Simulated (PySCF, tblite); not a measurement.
# CN₂OSe, a complex of two parts: NMR shifts, interaction energy, infrared bands, spin-spin couplings and electronic excitations, part 2 of 3

tblite 0.8.0 and PySCF 2.14.0. Atoms count from 0, parts from 1. The steps go on from the part before.

### 5 Counterpoise and decomposition: wB97M-D3(BJ)/def2-TZVPD

Job settings and geometry (Å):

```
{"job": {"kind": "inter", "xc": "wB97M-D3(BJ)", "basis": "def2-TZVPD", "pairs": false}, "charge": 0, "multiplicity": 1, "parts": [{"atoms": "0-2", "charge": 0, "multiplicity": 1}, {"atoms": "3-4", "charge": 0, "multiplicity": 1}]}
O      0.678058     1.384261     1.029613
C      0.269081     0.471190     0.453644
Se    -0.331587    -0.880071    -0.405856
N     -0.479553    -3.623920    -3.761936
N     -0.752109    -3.196422    -2.788459
```

Level: wB97M-D3(BJ)/def2-TZVPD interaction energy, counterpoise and uncorrected, gas phase.

Output:

```text
part 1, own basis, geometry of the cluster
coarse grid: 17696 points
cycle   1  E = -2514.8617607085  dE = -3.712e-01  |g| = 7.590e-01  |ddm| = 1.813e+00
cycle   2  E = -2514.7459289645  dE =  1.158e-01  |g| = 1.164e+00  |ddm| = 9.329e-01
cycle   3  E = -2514.9780868324  dE = -2.322e-01  |g| = 9.650e-02  |ddm| = 5.206e-01
cycle   4  E = -2514.9796453599  dE = -1.559e-03  |g| = 4.680e-02  |ddm| = 9.836e-02
cycle   5  E = -2514.9800860035  dE = -4.406e-04  |g| = 1.450e-02  |ddm| = 3.332e-02
cycle   6  E = -2514.9801207138  dE = -3.471e-05  |g| = 2.643e-03  |ddm| = 1.204e-02
cycle   7  E = -2514.9801224980  dE = -1.784e-06  |g| = 3.535e-04  |ddm| = 3.403e-03
final grid: 35496 points
cycle   8  E = -2514.9800870409  dE = -6.637e-08  |g| = 2.504e-04  |ddm| = 1.041e-03
cycle   9  E = -2514.9800870458  dE = -4.853e-09  |g| = 2.223e-04  |ddm| = 3.400e-04
cycle  10  E = -2514.9800870516  dE = -5.768e-09  |g| = 6.263e-05  |ddm| = 1.454e-04
cycle  11  E = -2514.9800870523  dE = -6.899e-10  |g| = 1.751e-05  |ddm| = 4.571e-05
converged SCF energy = -2514.9800870523

part 2, own basis, geometry of the cluster
coarse grid: 10240 points
cycle   1  E = -109.6045602014  dE =  4.428e-02  |g| = 1.682e-01  |ddm| = 1.300e+00
cycle   2  E = -109.6103757864  dE = -5.816e-03  |g| = 7.391e-02  |ddm| = 1.524e-01
cycle   3  E = -109.6112774362  dE = -9.016e-04  |g| = 6.548e-03  |ddm| = 4.577e-02
cycle   4  E = -109.6112916203  dE = -1.418e-05  |g| = 1.069e-03  |ddm| = 1.769e-02
cycle   5  E = -109.6112921007  dE = -4.804e-07  |g| = 2.349e-04  |ddm| = 1.190e-03
final grid: 21984 points
cycle   6  E = -109.6112913677  dE = -3.452e-08  |g| = 7.866e-05  |ddm| = 6.035e-04
cycle   7  E = -109.6112913705  dE = -2.770e-09  |g| = 2.998e-05  |ddm| = 1.416e-04
cycle   8  E = -109.6112913708  dE = -2.764e-10  |g| = 8.376e-06  |ddm| = 5.241e-05
converged SCF energy = -109.6112913708

part 1, own basis, relaxed alone
coarse grid: 17696 points
cycle   1  E = -2514.8620197202  dE = -3.688e-01  |g| = 7.585e-01  |ddm| = 1.814e+00
cycle   2  E = -2514.7465479284  dE =  1.155e-01  |g| = 1.163e+00  |ddm| = 9.323e-01
cycle   3  E = -2514.9780994774  dE = -2.316e-01  |g| = 9.641e-02  |ddm| = 5.203e-01
cycle   4  E = -2514.9796560972  dE = -1.557e-03  |g| = 4.672e-02  |ddm| = 9.836e-02
cycle   5  E = -2514.9800954622  dE = -4.394e-04  |g| = 1.448e-02  |ddm| = 3.328e-02
cycle   6  E = -2514.9801300098  dE = -3.455e-05  |g| = 2.637e-03  |ddm| = 1.204e-02
cycle   7  E = -2514.9801317840  dE = -1.774e-06  |g| = 3.528e-04  |ddm| = 3.406e-03
final grid: 35496 points
cycle   8  E = -2514.9800788434  dE = -6.513e-08  |g| = 2.515e-04  |ddm| = 1.268e-03
cycle   9  E = -2514.9800788481  dE = -4.643e-09  |g| = 2.251e-04  |ddm| = 3.456e-04
cycle  10  E = -2514.9800788539  dE = -5.855e-09  |g| = 6.167e-05  |ddm| = 1.474e-04
cycle  11  E = -2514.9800788546  dE = -6.689e-10  |g| = 1.739e-05  |ddm| = 4.541e-05
converged SCF energy = -2514.9800788546

part 2, own basis, relaxed alone
coarse grid: 10240 points
cycle   1  E = -109.6045718858  dE =  4.456e-02  |g| = 1.682e-01  |ddm| = 1.300e+00
cycle   2  E = -109.6103827192  dE = -5.811e-03  |g| = 7.387e-02  |ddm| = 1.523e-01
cycle   3  E = -109.6112831836  dE = -9.005e-04  |g| = 6.548e-03  |ddm| = 4.575e-02
cycle   4  E = -109.6112973671  dE = -1.418e-05  |g| = 1.069e-03  |ddm| = 1.769e-02
cycle   5  E = -109.6112978474  dE = -4.803e-07  |g| = 2.349e-04  |ddm| = 1.190e-03
final grid: 21984 points
cycle   6  E = -109.6112971787  dE = -3.460e-08  |g| = 7.915e-05  |ddm| = 6.120e-04
cycle   7  E = -109.6112971815  dE = -2.788e-09  |g| = 3.031e-05  |ddm| = 1.428e-04
cycle   8  E = -109.6112971818  dE = -2.794e-10  |g| = 8.385e-06  |ddm| = 5.248e-05
converged SCF energy = -109.6112971818

cluster
final grid: 57480 points
cycle   1  E = -2624.5914205475  dE = -5.269e-04  |g| = 1.149e-02  |ddm| = 4.932e-01
cycle   2  E = -2624.5914280111  dE = -7.464e-06  |g| = 1.499e-02  |ddm| = 5.464e-02
cycle   3  E = -2624.5914676614  dE = -3.965e-05  |g| = 2.009e-03  |ddm| = 8.671e-03
cycle   4  E = -2624.5914691205  dE = -1.459e-06  |g| = 1.051e-03  |ddm| = 6.869e-03
cycle   5  E = -2624.5914693577  dE = -2.372e-07  |g| = 2.829e-04  |ddm| = 1.276e-03
cycle   6  E = -2624.5914693766  dE = -1.898e-08  |g| = 7.979e-05  |ddm| = 3.248e-04
cycle   7  E = -2624.5914693784  dE = -1.780e-09  |g| = 5.243e-05  |ddm| = 1.788e-04
cycle   8  E = -2624.5914693791  dE = -7.317e-10  |g| = 9.880e-06  |ddm| = 9.460e-05
converged SCF energy = -2624.5914693791

part 1 in the basis of the cluster
final grid: 57480 points
cycle   1  E = -2514.9801227147  dE = -3.561e-05  |g| = 6.569e-04  |ddm| = 1.994e-01
cycle   2  E = -2514.9801228625  dE = -1.478e-07  |g| = 1.219e-04  |ddm| = 1.715e-02
cycle   3  E = -2514.9801228658  dE = -3.301e-09  |g| = 8.201e-05  |ddm| = 2.203e-03
cycle   4  E = -2514.9801228664  dE = -5.311e-10  |g| = 1.246e-05  |ddm| = 2.396e-04
converged SCF energy = -2514.9801228664

part 2 in the basis of the cluster
final grid: 57480 points
cycle   1  E = -109.6113614431  dE = -6.977e-05  |g| = 1.627e-03  |ddm| = 3.821e-01
cycle   2  E = -109.6113633791  dE = -1.936e-06  |g| = 3.136e-04  |ddm| = 4.249e-02
cycle   3  E = -109.6113634641  dE = -8.504e-08  |g| = 5.006e-05  |ddm| = 7.559e-03
cycle   4  E = -109.6113634648  dE = -6.255e-10  |g| = 1.743e-05  |ddm| = 2.553e-04
converged SCF energy = -109.6113634648

Interaction energy (kcal/mol)
  counterpoise       -0.538
  uncorrected        -0.606
  dispersion part    -0.549
  deformation        -0.001
  binding            -0.539

Decomposition of the uncorrected value (kcal/mol)
  electrostatic      -0.935
  Pauli               1.240
  orbital            -0.361
  dispersion         -0.549

Charge of each part in the cluster: -0.003 0.003
```

It took 32 s on 1 thread of Arm Neoverse V2, shared host; peak memory 0.61 GiB.

Contacts at this geometry (a selection, picked against the atoms' radii; other short pairs can be missing):

```csv
atoms,distance (Å),kind (by distance and angle),angle (°)
Se2···N4,3.35,inside the van der Waals sum,–
```

The decomposition goes in steps from the parts' own densities: electrostatics between them unchanged, then the rise on making their orbitals orthogonal (called Pauli here; it holds the exchange-correlation between the parts too, so it can be small or negative at long range), then orbital relaxation, then the dispersion term. Charges of the parts share the cluster's density out in proportion to the parts' own densities.

The SCF energies in the log hold no dispersion term; the tabulated energies do.

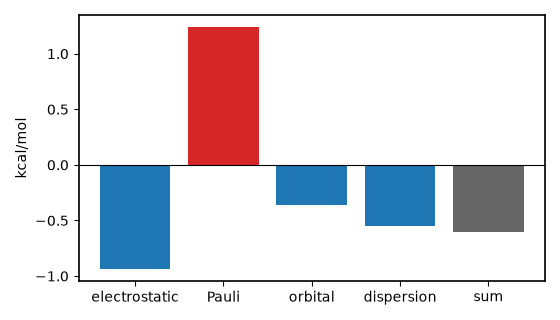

The terms of the uncorrected interaction energy.

The parts:

```csv
part,SMILES,deformation (kcal/mol),HOMO alone (eV),charge in the cluster (e)
1,O=C=[Se],0.00,-10.22,-0.003
2,N#N,0.00,-14.89,0.003
```

### 6 Interaction energy: PBE0-D3(BJ)/def2-TZVPD

Job settings and geometry (Å):

```
{"job": {"kind": "inter", "xc": "PBE0", "basis": "def2-TZVPD", "disp": "d3bj"}, "charge": 0, "multiplicity": 1, "parts": [{"atoms": "0-2", "charge": 0, "multiplicity": 1}, {"atoms": "3-4", "charge": 0, "multiplicity": 1}]}
O      0.678058     1.384261     1.029613
C      0.269081     0.471190     0.453644
Se    -0.331587    -0.880071    -0.405856
N     -0.479553    -3.623920    -3.761936
N     -0.752109    -3.196422    -2.788459
```

Method: PBE0-D3(BJ)/def2-TZVPD interaction energy, counterpoise and uncorrected, gas phase.

Output:

```text
part 1, own basis, geometry of the cluster
coarse grid: 17696 points
cycle   1  E = -2514.4569728927  dE = -3.736e-01  |g| = 6.744e-01  |ddm| = 1.880e+00
cycle   2  E = -2514.0938325374  dE =  3.631e-01  |g| = 1.550e+00  |ddm| = 9.752e-01
cycle   3  E = -2514.5252524348  dE = -4.314e-01  |g| = 1.735e-01  |ddm| = 7.396e-01
cycle   4  E = -2514.5295989277  dE = -4.346e-03  |g| = 1.213e-01  |ddm| = 2.214e-01
cycle   5  E = -2514.5337282839  dE = -4.129e-03  |g| = 1.819e-02  |ddm| = 9.524e-02
cycle   6  E = -2514.5337754164  dE = -4.713e-05  |g| = 3.766e-03  |ddm| = 1.210e-02
cycle   7  E = -2514.5337788883  dE = -3.472e-06  |g| = 5.694e-04  |ddm| = 3.467e-03
final grid: 35496 points
cycle   8  E = -2514.5338080145  dE =  1.388e-08  |g| = 6.271e-04  |ddm| = 1.072e-03
cycle   9  E = -2514.5338078014  dE =  2.131e-07  |g| = 1.044e-03  |ddm| = 1.260e-03
cycle  10  E = -2514.5338080767  dE = -2.753e-07  |g| = 3.212e-04  |ddm| = 9.134e-04
cycle  11  E = -2514.5338080968  dE = -2.013e-08  |g| = 3.665e-05  |ddm| = 2.065e-04
cycle  12  E = -2514.5338080971  dE = -2.797e-10  |g| = 9.270e-06  |ddm| = 2.423e-05
converged SCF energy = -2514.5338080971

part 2, own basis, geometry of the cluster
coarse grid: 2128 points
cycle   1  E = -109.4494853492  dE =  1.297e-01  |g| = 1.032e-01  |ddm| = 1.274e+00
cycle   2  E = -109.4509222786  dE = -1.437e-03  |g| = 4.748e-02  |ddm| = 1.014e-01
cycle   3  E = -109.4513471582  dE = -4.249e-04  |g| = 9.120e-03  |ddm| = 3.534e-02
cycle   4  E = -109.4513637938  dE = -1.664e-05  |g| = 5.134e-04  |ddm| = 5.393e-03
cycle   5  E = -109.4513638411  dE = -4.732e-08  |g| = 7.830e-05  |ddm| = 4.406e-04
final grid: 21984 points
cycle   6  E = -109.4466104031  dE = -6.346e-06  |g| = 2.470e-03  |ddm| = 4.771e-02
cycle   7  E = -109.4466110241  dE = -6.210e-07  |g| = 1.546e-03  |ddm| = 2.522e-03
cycle   8  E = -109.4466114993  dE = -4.752e-07  |g| = 4.617e-05  |ddm| = 9.560e-04
cycle   9  E = -109.4466114997  dE = -4.149e-10  |g| = 5.095e-06  |ddm| = 4.893e-05
converged SCF energy = -109.4466114997

part 1, own basis, relaxed alone
coarse grid: 17696 points
cycle   1  E = -2514.4571428548  dE = -3.715e-01  |g| = 6.740e-01  |ddm| = 1.882e+00
cycle   2  E = -2514.0944253209  dE =  3.627e-01  |g| = 1.548e+00  |ddm| = 9.752e-01
cycle   3  E = -2514.5252966271  dE = -4.309e-01  |g| = 1.733e-01  |ddm| = 7.399e-01
cycle   4  E = -2514.5296411952  dE = -4.345e-03  |g| = 1.210e-01  |ddm| = 2.210e-01
cycle   5  E = -2514.5337496304  dE = -4.108e-03  |g| = 1.818e-02  |ddm| = 9.502e-02
cycle   6  E = -2514.5337967204  dE = -4.709e-05  |g| = 3.761e-03  |ddm| = 1.209e-02
cycle   7  E = -2514.5338001808  dE = -3.460e-06  |g| = 5.691e-04  |ddm| = 3.463e-03
final grid: 35496 points
cycle   8  E = -2514.5338154976  dE =  1.219e-08  |g| = 6.221e-04  |ddm| = 1.096e-03
cycle   9  E = -2514.5338152933  dE =  2.044e-07  |g| = 1.028e-03  |ddm| = 1.244e-03
cycle  10  E = -2514.5338155577  dE = -2.644e-07  |g| = 3.212e-04  |ddm| = 9.008e-04
cycle  11  E = -2514.5338155779  dE = -2.025e-08  |g| = 3.571e-05  |ddm| = 2.066e-04
cycle  12  E = -2514.5338155782  dE = -2.697e-10  |g| = 9.417e-06  |ddm| = 2.393e-05
converged SCF energy = -2514.5338155782

part 2, own basis, relaxed alone
coarse grid: 2128 points
cycle   1  E = -109.4495515064  dE =  1.300e-01  |g| = 1.031e-01  |ddm| = 1.274e+00
cycle   2  E = -109.4509851502  dE = -1.434e-03  |g| = 4.736e-02  |ddm| = 1.021e-01
cycle   3  E = -109.4514077191  dE = -4.226e-04  |g| = 9.134e-03  |ddm| = 3.531e-02
cycle   4  E = -109.4514244020  dE = -1.668e-05  |g| = 5.123e-04  |ddm| = 5.402e-03
cycle   5  E = -109.4514244492  dE = -4.713e-08  |g| = 7.834e-05  |ddm| = 4.377e-04
final grid: 21984 points
cycle   6  E = -109.4466155540  dE = -6.507e-06  |g| = 2.536e-03  |ddm| = 6.243e-02
cycle   7  E = -109.4466162104  dE = -6.563e-07  |g| = 1.593e-03  |ddm| = 2.750e-03
cycle   8  E = -109.4466167151  dE = -5.047e-07  |g| = 4.403e-05  |ddm| = 9.862e-04
cycle   9  E = -109.4466167155  dE = -3.856e-10  |g| = 4.667e-06  |ddm| = 5.205e-05
converged SCF energy = -109.4466167155

cluster
final grid: 57480 points
cycle   1  E = -2623.9807975979  dE = -6.432e-04  |g| = 1.636e-02  |ddm| = 5.158e-01
cycle   2  E = -2623.9805726322  dE =  2.250e-04  |g| = 3.860e-02  |ddm| = 2.972e-02
cycle   3  E = -2623.9808566202  dE = -2.840e-04  |g| = 1.866e-03  |ddm| = 1.737e-02
cycle   4  E = -2623.9808569692  dE = -3.490e-07  |g| = 1.285e-03  |ddm| = 2.543e-03
cycle   5  E = -2623.9808573093  dE = -3.400e-07  |g| = 5.682e-04  |ddm| = 1.350e-03
cycle   6  E = -2623.9808573913  dE = -8.202e-08  |g| = 2.265e-04  |ddm| = 5.660e-04
cycle   7  E = -2623.9808574005  dE = -9.229e-09  |g| = 4.295e-05  |ddm| = 1.225e-04
cycle   8  E = -2623.9808574009  dE = -3.574e-10  |g| = 7.902e-06  |ddm| = 3.622e-05
converged SCF energy = -2623.9808574009

part 1 in the basis of the cluster
final grid: 57480 points
cycle   1  E = -2514.5338514040  dE = -4.319e-05  |g| = 2.798e-04  |ddm| = 2.305e-01
cycle   2  E = -2514.5338514199  dE = -1.589e-08  |g| = 1.361e-04  |ddm| = 5.091e-03
cycle   3  E = -2514.5338514206  dE = -6.330e-10  |g| = 6.803e-05  |ddm| = 2.148e-04
cycle   4  E = -2514.5338514209  dE = -3.802e-10  |g| = 3.761e-05  |ddm| = 8.161e-05
cycle   5  E = -2514.5338514213  dE = -3.947e-10  |g| = 5.030e-06  |ddm| = 3.346e-05
converged SCF energy = -2514.5338514213

part 2 in the basis of the cluster
final grid: 57480 points
cycle   1  E = -109.4466675518  dE = -5.580e-05  |g| = 4.680e-04  |ddm| = 4.408e-01
cycle   2  E = -109.4466676727  dE = -1.209e-07  |g| = 1.328e-04  |ddm| = 1.386e-02
cycle   3  E = -109.4466676759  dE = -3.185e-09  |g| = 6.447e-05  |ddm| = 6.649e-04
cycle   4  E = -109.4466676765  dE = -5.572e-10  |g| = 3.841e-05  |ddm| = 1.067e-04
cycle   5  E = -109.4466676768  dE = -2.757e-10  |g| = 1.819e-06  |ddm| = 1.635e-05
converged SCF energy = -109.4466676768

Interaction energy (kcal/mol)
  counterpoise       -0.758
  uncorrected        -0.821
  dispersion part    -0.546
  deformation         0.008
  binding            -0.750

Decomposition of the uncorrected value (kcal/mol)
  electrostatic      -0.886
  Pauli               1.052
  orbital            -0.441
  dispersion         -0.546

Charge of each part in the cluster: -0.002 0.002
```

Run time: 17 s. Hardware: 1 thread of Arm Neoverse V2, shared host; peak memory 0.61 GiB.

In short: -0.76 kcal/mol with counterpoise, basis-set superposition error 0.06.

### 7 Counterpoise and decomposition: MP2/aug-cc-pVTZ

Job settings and geometry (Å):

```
{"job": {"kind": "inter", "xc": "MP2", "basis": "aug-cc-pVTZ"}, "charge": 0, "multiplicity": 1, "parts": [{"atoms": "0-2", "charge": 0, "multiplicity": 1}, {"atoms": "3-4", "charge": 0, "multiplicity": 1}]}
O      0.678058     1.384261     1.029613
C      0.269081     0.471190     0.453644
Se    -0.331587    -0.880071    -0.405856
N     -0.479553    -3.623920    -3.761936
N     -0.752109    -3.196422    -2.788459
```

Method: MP2/aug-cc-pVTZ interaction energy, counterpoise and uncorrected, gas phase.

Output:

```text
part 1, own basis, geometry of the cluster
final grid: 35496 points
cycle   1  E = -2512.5637008104  dE = -3.085e-01  |g| = 6.736e-01  |ddm| = 3.279e+00
cycle   2  E = -2512.6028669052  dE = -3.917e-02  |g| = 5.970e-01  |ddm| = 1.333e+00
cycle   3  E = -2512.6712571375  dE = -6.839e-02  |g| = 4.781e-02  |ddm| = 6.371e-01
cycle   4  E = -2512.6719489881  dE = -6.919e-04  |g| = 2.321e-02  |ddm| = 9.362e-02
cycle   5  E = -2512.6720986057  dE = -1.496e-04  |g| = 6.461e-03  |ddm| = 4.116e-02
cycle   6  E = -2512.6721159414  dE = -1.734e-05  |g| = 3.051e-03  |ddm| = 1.171e-02
cycle   7  E = -2512.6721201485  dE = -4.207e-06  |g| = 9.105e-04  |ddm| = 6.788e-03
cycle   8  E = -2512.6721207960  dE = -6.475e-07  |g| = 1.910e-04  |ddm| = 3.251e-03
cycle   9  E = -2512.6721208255  dE = -2.944e-08  |g| = 3.134e-05  |ddm| = 6.524e-04
cycle  10  E = -2512.6721208261  dE = -6.412e-10  |g| = 7.053e-06  |ddm| = 9.625e-05
converged SCF energy = -2512.6721208261

part 2, own basis, geometry of the cluster
final grid: 21984 points
cycle   1  E = -108.9633132479  dE =  5.007e-02  |g| = 2.976e-01  |ddm| = 2.619e+00
cycle   2  E = -108.9830320381  dE = -1.972e-02  |g| = 9.270e-02  |ddm| = 5.374e-01
cycle   3  E = -108.9845524996  dE = -1.520e-03  |g| = 1.603e-02  |ddm| = 1.281e-01
cycle   4  E = -108.9846519913  dE = -9.949e-05  |g| = 1.964e-03  |ddm| = 3.913e-02
cycle   5  E = -108.9846531086  dE = -1.117e-06  |g| = 1.982e-04  |ddm| = 4.746e-03
cycle   6  E = -108.9846531289  dE = -2.035e-08  |g| = 4.514e-05  |ddm| = 5.067e-04
cycle   7  E = -108.9846531301  dE = -1.142e-09  |g| = 4.650e-06  |ddm| = 1.509e-04
cycle   8  E = -108.9846531301  dE = -1.012e-11  |g| = 3.216e-07  |ddm| = 1.930e-05
converged SCF energy = -108.9846531301

part 1, own basis, relaxed alone
final grid: 35496 points
cycle   1  E = -2512.5639434553  dE = -3.055e-01  |g| = 6.731e-01  |ddm| = 3.281e+00
cycle   2  E = -2512.6031144365  dE = -3.917e-02  |g| = 5.962e-01  |ddm| = 1.331e+00
cycle   3  E = -2512.6712725984  dE = -6.816e-02  |g| = 4.776e-02  |ddm| = 6.361e-01
cycle   4  E = -2512.6719620300  dE = -6.894e-04  |g| = 2.318e-02  |ddm| = 9.354e-02
cycle   5  E = -2512.6721110716  dE = -1.490e-04  |g| = 6.444e-03  |ddm| = 4.110e-02
cycle   6  E = -2512.6721282606  dE = -1.719e-05  |g| = 3.038e-03  |ddm| = 1.166e-02
cycle   7  E = -2512.6721324178  dE = -4.157e-06  |g| = 9.067e-04  |ddm| = 6.748e-03
cycle   8  E = -2512.6721330578  dE = -6.400e-07  |g| = 1.904e-04  |ddm| = 3.231e-03
cycle   9  E = -2512.6721330870  dE = -2.919e-08  |g| = 3.119e-05  |ddm| = 6.498e-04
cycle  10  E = -2512.6721330876  dE = -6.471e-10  |g| = 7.010e-06  |ddm| = 9.573e-05
converged SCF energy = -2512.6721330876

part 2, own basis, relaxed alone
final grid: 21984 points
cycle   1  E = -108.9633419538  dE =  5.042e-02  |g| = 2.975e-01  |ddm| = 2.619e+00
cycle   2  E = -108.9830536582  dE = -1.971e-02  |g| = 9.268e-02  |ddm| = 5.373e-01
cycle   3  E = -108.9845734755  dE = -1.520e-03  |g| = 1.603e-02  |ddm| = 1.281e-01
cycle   4  E = -108.9846729216  dE = -9.945e-05  |g| = 1.963e-03  |ddm| = 3.913e-02
cycle   5  E = -108.9846740385  dE = -1.117e-06  |g| = 1.982e-04  |ddm| = 4.745e-03
cycle   6  E = -108.9846740589  dE = -2.035e-08  |g| = 4.513e-05  |ddm| = 5.068e-04
cycle   7  E = -108.9846740600  dE = -1.142e-09  |g| = 4.649e-06  |ddm| = 1.509e-04
cycle   8  E = -108.9846740600  dE = -8.413e-12  |g| = 3.215e-07  |ddm| = 1.930e-05
converged SCF energy = -108.9846740600

cluster
final grid: 6744 points
cycle   1  E = -2621.6560384345  dE = -4.398e-04  |g| = 8.568e-03  |ddm| = 5.862e-01
cycle   2  E = -2621.6560587031  dE = -2.027e-05  |g| = 6.041e-03  |ddm| = 6.475e-02
cycle   3  E = -2621.6560659802  dE = -7.277e-06  |g| = 1.575e-03  |ddm| = 8.294e-03
cycle   4  E = -2621.6560669721  dE = -9.919e-07  |g| = 3.618e-04  |ddm| = 6.952e-03
cycle   5  E = -2621.6560670358  dE = -6.372e-08  |g| = 1.845e-04  |ddm| = 9.011e-04
cycle   6  E = -2621.6560670560  dE = -2.011e-08  |g| = 5.009e-05  |ddm| = 6.046e-04
cycle   7  E = -2621.6560670585  dE = -2.590e-09  |g| = 2.231e-05  |ddm| = 1.787e-04
cycle   8  E = -2621.6560670589  dE = -3.665e-10  |g| = 1.026e-05  |ddm| = 8.194e-05
converged SCF energy = -2621.6560670589

part 1 in the basis of the cluster
final grid: 6744 points
cycle   1  E = -2512.6721700845  dE = -4.971e-05  |g| = 1.061e-03  |ddm| = 2.628e-01
cycle   2  E = -2512.6721704419  dE = -3.574e-07  |g| = 1.212e-04  |ddm| = 2.798e-02
cycle   3  E = -2512.6721704477  dE = -5.864e-09  |g| = 4.622e-05  |ddm| = 4.002e-03
cycle   4  E = -2512.6721704481  dE = -3.961e-10  |g| = 1.091e-05  |ddm| = 2.237e-04
converged SCF energy = -2512.6721704481

part 2 in the basis of the cluster
final grid: 6744 points
cycle   1  E = -108.9847259797  dE = -7.274e-05  |g| = 1.486e-03  |ddm| = 5.213e-01
cycle   2  E = -108.9847267285  dE = -7.488e-07  |g| = 1.846e-04  |ddm| = 5.227e-02
cycle   3  E = -108.9847267429  dE = -1.435e-08  |g| = 1.986e-05  |ddm| = 7.530e-03
cycle   4  E = -108.9847267430  dE = -1.138e-10  |g| = 1.326e-05  |ddm| = 3.389e-04
converged SCF energy = -108.9847267430

Interaction energy (kcal/mol)
  counterpoise       -0.865
  uncorrected        -1.429
  dispersion part     0.000
  deformation         0.001
  binding            -0.864

Decomposition of the uncorrected value (kcal/mol)
  electrostatic      -0.855
  Pauli               1.592
  orbital            -0.294
  dispersion          0.000
  correlation        -1.872

Charge of each part in the cluster: -0.003 0.003
```

Run time: 10 s. Hardware: 1 thread of Arm Neoverse V2, shared host; peak memory 0.5 GiB.

Counterpoise interaction energy: -0.86 kcal/mol.

(Part 2 of 3 ends here.)
